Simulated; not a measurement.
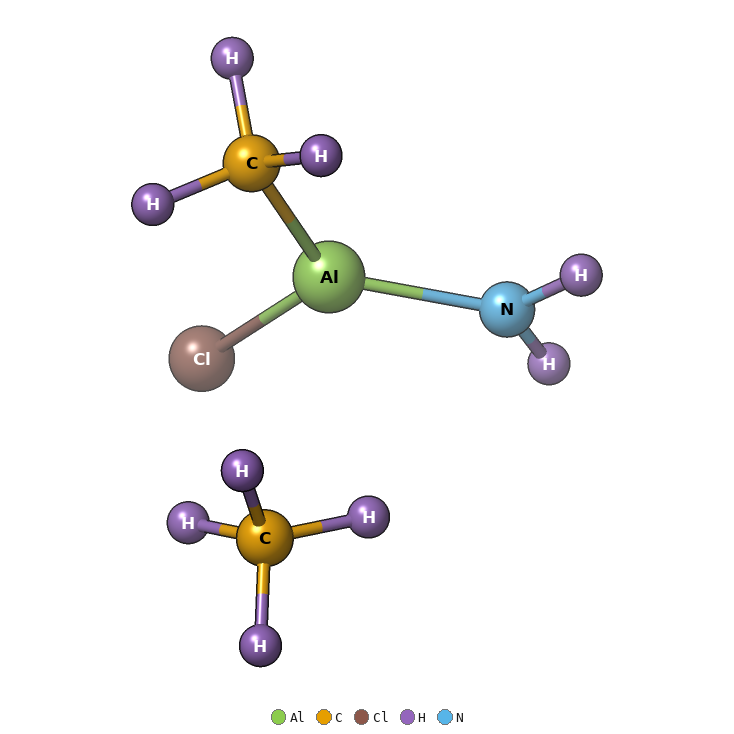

Distant atoms are faded towards the background colour. The geometry was computed by an optimisation with PBE0-D4/def2-TZVP.

### List the symmetry elements and name the point group.

It has no symmetry element but the identity, so the point group is C1. The group has 1 operation. The geometry is chiral, and symmetry allows a dipole moment.

The PBE0-D4/def2-TZVP run behind this (14 atoms in its input) took 33 s of wall time on 8 threads of Intel Xeon 6975P-C. The host was shared with other jobs. The program was a development build.
